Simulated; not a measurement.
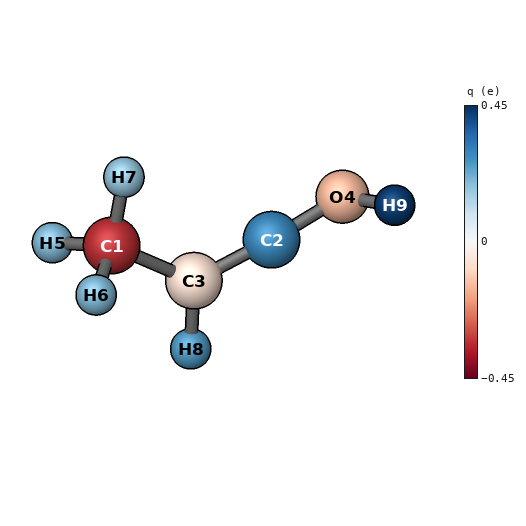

Atoms are coloured by their Mulliken charges. Charge +1, singlet. The computed structure is the end point of a PBE0-D4/def2-TZVP optimisation. No frequency run is at hand to confirm it as a minimum. Properties computed with RKS PBE0-D4/def2-TZVP.

Give the Mulliken charges atom by atom.

```
atom  value (e)
  C1      −0.32
  C2       0.29
  C3      −0.06
  O4      −0.14
  H5       0.20
  H6       0.19
  H7       0.17
  H8       0.25
  H9       0.43
```

Mulliken values depend strongly on the basis set and can even reverse the polarity of a bond.

The PBE0-D4/def2-TZVP run behind this (9 atoms in its input) needed 33 s of wall time on 2 threads of Arm Neoverse V1. The host was shared, so the time is rough. The program was a development build.
